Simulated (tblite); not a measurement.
# C2H4O2Si (SMILES OC1=CO[SiH2]1): GFN2-xTB

Aim: the energy change on altering one bond length of C2H4O2Si at GFN2-xTB, from 2 runs. The job is set up through a Python script.

Program for the calculation: tblite 0.8.0.

18 further runs of the same task are left out: 18 set aside as unsound or not needed.

### Step 1. The molecule

The species is C2H4O2Si (9 atoms), meant as a singlet with charge 0. SMILES: `OC1=CO[SiH2]1`. Geometry: optimised at GFN2-xTB. This is one conformer, not always the lowest.

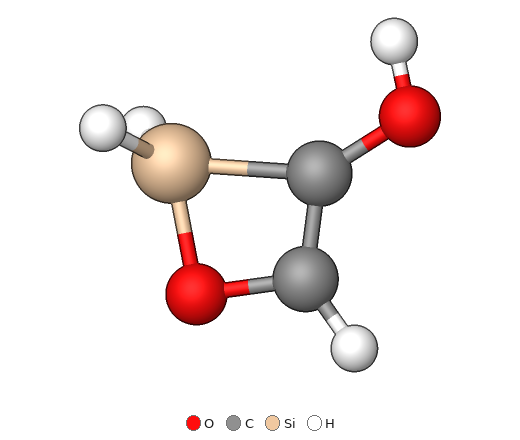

The structure, seen from a chosen angle (oxygen red, carbon grey, silicon light orange, hydrogen white).

### Step 2. Vibrational wavenumbers at GFN2-xTB

Contents of molecule.xyz:

```xyz
9
start geometry
O      0.061487     1.726162    -1.074808
C      0.123968     0.516500    -0.450213
C      0.874053    -0.547183    -0.743695
O      0.538272    -1.516671     0.224939
Si    -0.566831    -0.517248     0.988004
H     -0.578237     2.287774    -0.626404
H      1.607250    -0.806010    -1.482696
H     -0.131081    -0.143644     2.321952
H     -1.928882    -0.999671     0.842912
```

Contents of run.py:

```python
import json
import numpy as np
from tblite.interface import Calculator
from tblite.interface import symbols_to_numbers
from ase.data import atomic_masses

symbols = list(map(str, np.loadtxt("molecule.xyz", skiprows=2, usecols=0, dtype=str, ndmin=1)))
numbers = np.array(symbols_to_numbers(symbols))
positions = np.loadtxt("molecule.xyz", skiprows=2, usecols=(1, 2, 3), ndmin=2) / 0.5291772

tb = Calculator("GFN2-xTB", numbers, positions, charge=0, uhf=0)
tb.set("verbosity", 0)
tb.set("accuracy", 0.01)
res = tb.singlepoint()
h = 0.005  # bohr
n = positions.size
H, D = np.zeros((n, n)), np.zeros((n, 3))
for a in range(n):
    g, d = [], []
    for sign in (1, -1):
        x = positions.ravel().copy()
        x[a] += sign * h
        tb.update(x.reshape(-1, 3))
        y = tb.singlepoint()
        g.append(y.get('gradient').ravel())
        d.append(y.get('dipole'))
    H[a], D[a] = (g[0] - g[1]) / (2 * h), (d[0] - d[1]) / (2 * h)
mass = np.repeat(atomic_masses[numbers], 3)
H = (H + H.T) / 2 / np.sqrt(np.outer(mass, mass))
# project out translations and rotations
com = positions - atomic_masses[numbers] @ positions / atomic_masses[numbers].sum()
T = [np.tile(v, len(numbers)) for v in np.eye(3)] + [np.cross(com, v).ravel() for v in np.eye(3)]
U, sv, _ = np.linalg.svd((np.array(T) * np.sqrt(mass)).T)
Q = U[:, (sv > 1e-3 * sv.max()).sum():]
w, V = np.linalg.eigh(Q.T @ H @ Q)
freq = np.sign(w) * np.sqrt(np.abs(w)) * 5140.487
inten = (((Q @ V).T / np.sqrt(mass)) @ D) ** 2
inten = inten.sum(axis=1) * 974.88
print(f"E = {res.get('energy'):.8f} Eh, max gradient {np.abs(res.get('gradient')).max():.2e} Eh/bohr")
print("mode   frequency/cm^-1   IR/(km/mol)")
for i, (v, s) in enumerate(zip(freq, inten), 1):
    print(f"{i:4d} {v:14.2f} {s:14.3f}")
zpe = freq[freq > 0].sum() / 2 / 219474.63
print(f"imaginary modes: {(freq < -10).sum()}, zero-point energy {zpe:.6f} Eh = {zpe * 27.211386:.4f} eV")
out = {k: np.asarray(res.get(k)).tolist() for k in ("energy", "gradient", "charges", "dipole", "orbital-energies", "orbital-occupations")}
out.update(symbols=symbols, positions=(positions * 0.529177210903).tolist(), frequencies=freq.tolist(), intensities=inten.tolist(), zpe=zpe)
json.dump(out, open("results.json", "w"))
```

On the command line:

```console
$ python run.py
```

The log of the run:

```text
E = -16.15369855 Eh, max gradient 1.88e-05 Eh/bohr
mode   frequency/cm^-1   IR/(km/mol)
   1         216.37         40.168
   2         303.61         58.496
   3         319.37          3.240
   4         328.43         10.455
   5         474.30         10.279
   6         568.33        140.677
   7         570.85         40.413
   8         619.42         97.665
   9         629.29          0.284
  10         751.72        127.696
  11         767.59         43.146
  12         782.92        210.263
  13        1010.50        164.294
  14        1121.44        105.291
  15        1187.19         91.588
  16        1250.85        231.644
  17        1680.76         36.927
  18        2348.44        456.408
  19        2355.71        122.199
  20        3132.78         29.342
  21        3555.80         27.173
imaginary modes: 0, zero-point energy 0.054621 Eh = 1.4863 eV
```

It took 0.87 s on 1 thread of Intel Xeon at 2.50GHz (Skylake/Cascade Lake), shared host.

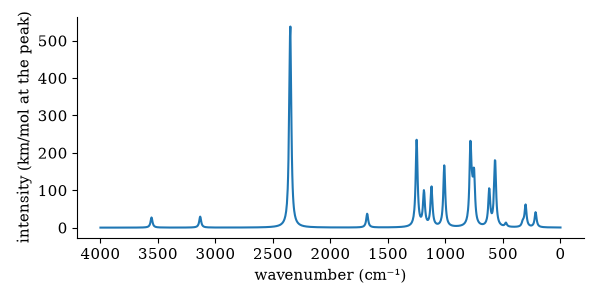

Harmonic infrared spectrum, unscaled, lines broadened by 10 cm⁻¹.

### Step 3. The distorted shape: energy and forces at GFN2-xTB

Contents of xtb_job.py:

```python
import json
import numpy as np
from tblite.interface import Calculator

symbols = ["O", "C", "C", "O", "Si", "H", "H", "H", "H"]
numbers = np.array([8, 6, 6, 8, 14, 1, 1, 1, 1])
positions = np.array([  # bohr
    [-0.295359, 3.410249, -1.607788],
    [-0.181918, 1.122452, -0.431812],
    [1.235868, -0.887442, -0.986201],
    [0.599408, -2.720722, 0.842412],
    [-1.486642, -0.831128, 2.285690],
    [-1.512758, 4.466870, -0.767333],
    [3.037678, -1.522628, -2.801254],
    [-0.661871, -0.123293, 4.805016],
    [-4.061186, -1.741560, 2.012492],
])

tb = Calculator("GFN2-xTB", numbers, positions, charge=0, uhf=0)
tb.set("verbosity", 0)
tb.set("accuracy", 0.1)
tb.add("spin-polarization", 1.0)
sp = tb.singlepoint()

print(f"E(total): {sp.get('energy') * 2625.4996:.8f} kJ/mol")
eps = np.atleast_2d(sp.get("orbital-energies")) * 27.211386
occ = np.atleast_2d(sp.get("orbital-occupations"))
filled = occ.sum(axis=0) if eps.shape[0] == 1 else occ[0]
homo = np.nonzero(filled > 0.5)[0].max()
print("  MO   occupation   energy/eV")
for i in range(max(0, homo - 4), min(eps.shape[1], homo + 5)):
    print(f"{i + 1:4d} {filled[i]:10.4f} {eps[0, i]:12.4f}")
mu = sp.get("dipole") * 2.541746
print(f"|mu|: {np.linalg.norm(mu):.4f} D, components " + " ".join(f"{c:.4f}" for c in mu))
q = sp.get("charges")
g = sp.get("gradient")
print("atom     charge      dE/dx        dE/dy        dE/dz   (Eh/bohr)")
for i, s in enumerate(symbols):
    print(f"{s:<2}{i + 1:<3} {q[i]:9.4f} {g[i, 0]:12.7f} {g[i, 1]:12.7f} {g[i, 2]:12.7f}")
print(f"gradient norm {np.linalg.norm(g):.6f} Eh/bohr")
out = {k: np.asarray(sp.get(k)).tolist() for k in ("energy", "gradient", "charges", "dipole", "orbital-energies", "orbital-occupations")}
out.update(symbols=symbols, positions=(positions * 0.529177210903).tolist())
json.dump(out, open("results.json", "w"))
```

On the command line:

```console
$ python xtb_job.py
```

The log of the run:

```text
E(total): -42320.51398779 kJ/mol
  MO   occupation   energy/eV
  10     1.0000     -13.3803
  11     1.0000     -12.2137
  12     1.0000     -12.1317
  13     1.0000     -10.8650
  14     1.0000      -9.8728
  15     0.0000      -6.1260
  16     0.0000      -5.9015
  17     0.0000      -5.1103
  18     0.0000      -3.2783
|mu|: 3.4557 D, components -2.3881 1.3845 2.0790
atom     charge      dE/dx        dE/dy        dE/dz   (Eh/bohr)
O 1     -0.3921    0.0002970    0.0001616   -0.0003541
C 2     -0.0088   -0.0066797    0.0002787    0.0077721
C 3      0.0615   -0.0444602    0.0180258    0.0435193
O 4     -0.3856   -0.0042833    0.0006001    0.0048099
Si5      0.5320   -0.0014108    0.0011726    0.0012352
H 6      0.2979    0.0001857   -0.0000845   -0.0002059
H 7      0.0019    0.0567663   -0.0199880   -0.0572162
H 8     -0.0533   -0.0001124   -0.0000434    0.0002557
H 9     -0.0535   -0.0003026   -0.0001228    0.0001841
gradient norm 0.106036 Eh/bohr
```

Wall time 0.33 s (1 thread of Intel Xeon at 2.50GHz (Skylake/Cascade Lake), shared host).

### Step 4. Results

Level: GFN2-xTB.

```
                                                         quantity         value
                                        first shape: total energy  -16.15370 Eh
                                       first shape: dipole moment        3.07 D
                                         first shape: HOMO energy      -9.85 eV
                                         first shape: LUMO energy      -6.04 eV
                                       first shape: HOMO–LUMO gap       3.81 eV
                            first shape: largest force on an atom    0.001 eV/Å
                          first shape: lowest harmonic wavenumber      216 cm⁻¹
                         first shape: highest harmonic wavenumber     3556 cm⁻¹
                                   first shape: zero-point energy  143.4 kJ/mol
                                    distorted shape: total energy  -16.11903 Eh
                                   distorted shape: dipole moment        3.46 D
                                     distorted shape: HOMO energy      -9.87 eV
                                     distorted shape: LUMO energy      -6.13 eV
                                   distorted shape: HOMO–LUMO gap       3.75 eV
                        distorted shape: largest force on an atom    4.270 eV/Å
energy change with the C3–H7 bond stretched from 1.073 to 1.395 Å      0.943 eV
```

In words: With the C3–H7 bond stretched from 1.073 to 1.395 Å the energy rises by 0.94 eV (91.0 kJ/mol). All 21 modes (first shape) are real, so the shape is a minimum at this level. Mulliken charges (first shape) run from -0.39 on O4 to +0.53 on Si5. Mulliken charges (distorted shape) run from -0.39 on O1 to +0.53 on Si5.
